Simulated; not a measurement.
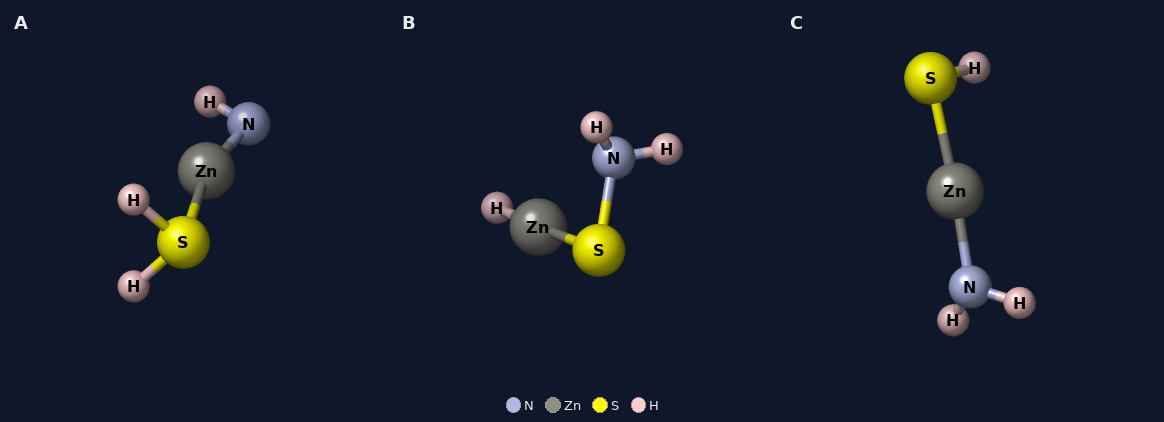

3 stationary structures of one formula. Geometries: PBE0-D4/def2-TZVP. Electronic energies: RHF-CCSD(T) (frozen core) with 3s3p of Cu, Zn/def2-TZVPP, without zero-point energy. No frequency run is at hand to confirm each as a minimum.

> Which structure is the most stable?

C is lowest; B lies 133.5 kJ/mol above it (Cs), A lies 376.3 kJ/mol above it.

Time and hardware: 3 timed runs behind this (inputs of 6 atoms) took 24 to 67 s of wall time each, on 2 threads of Arm Neoverse V1. The hosts were shared with other jobs. The program was a development build.
